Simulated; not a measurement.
# The band structure of SnSeS

A single layer of SnSeS with a hexagonal cell, 3.1 Å from its lowest to its highest nuclei, with a = 3.788 Å in the plane. These bands were computed with PBE and spin–orbit coupling (a plane-wave cutoff of 420 eV and 9 × 9 × 1 k-points). Dots are the computed points. Zero is the top of the valence band.

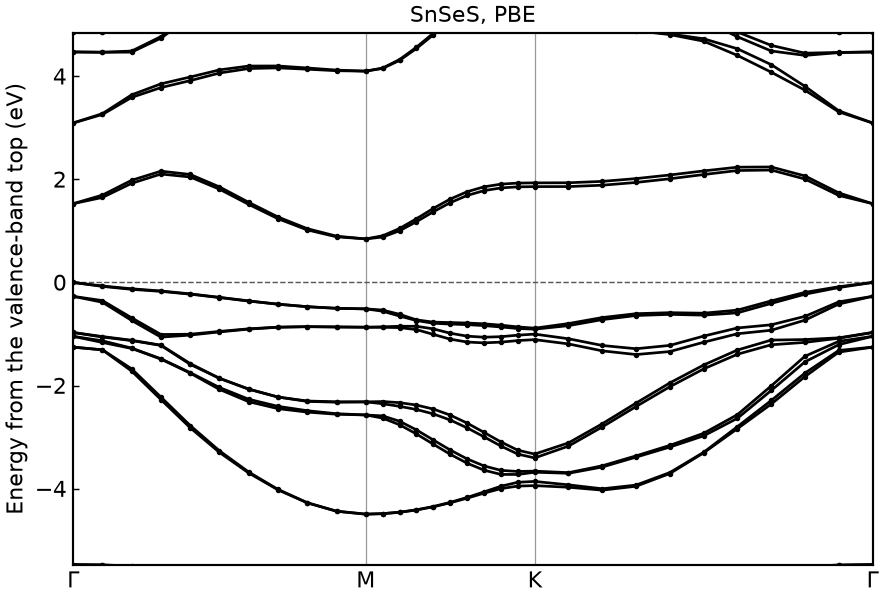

**Where on the path does the valence band peak?** At Γ.

**Where is the bottom of the conduction band?** At M.

**Is the gap on this path direct, and how large is it?** Indirect, 0.84 eV; the smallest vertical gap is 1.36 eV.

Gaps from PBE tend to fall short of measured ones, often by a third or more.

Cost of the run (SCF and bands, PBE, spin-orbit, SnSeS, 3 atoms, k-mesh 9×9×1, cutoff 420 eV): 27 s of wall time on 8 threads of Arm Neoverse V1, shared host.
